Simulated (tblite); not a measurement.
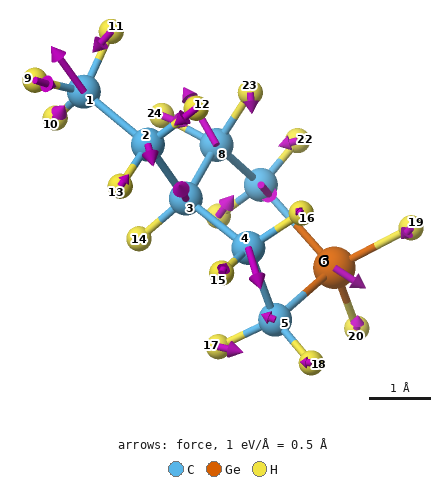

Starting geometry of C$_{7}$H$_{16}$Ge with the computed forces as purple arrows. Style: ball-and-stick. Shown from a free direction.

All numbers below come from GFN2-xTB geometry optimisation, gas phase (tblite). 

What follows when this structure is relaxed?

It isn't relaxed: the largest force vector, on a C atom, is 2.48 eV/Å. The final displacements have little in common with the starting forces (cosine between the two patterns 0.19). The largest move after the best rigid fit is that of an H atom, 0.84 Å. Largest moves by element: H 0.84 Å, C 0.35 Å, Ge 0.13 Å. Near-neighbour distances that change, for instance: Ge–H 1.555 → 1.507 Å, C–H 1.139 → 1.092 Å, C–C 1.487 → 1.533 Å, C–Ge 1.936 → 1.973 Å. Among the angles between lasting bonds that change: C–C–Ge 102.5° → 109.6°, Ge–C–H 106.4° → 112.0°, H–C–H 112.4° → 106.9°. Among other motions, torsion angles change about C–C by about 30°. After 108 geometry steps the energy has fallen by 62.5 kJ/mol.

The GFN2-xTB geometry optimisation behind this (24 atoms in its input) took 0.76 s of wall time on one thread of Arm Neoverse V2, with a peak memory of 0.18 GiB. The host was shared, so the time is rough.
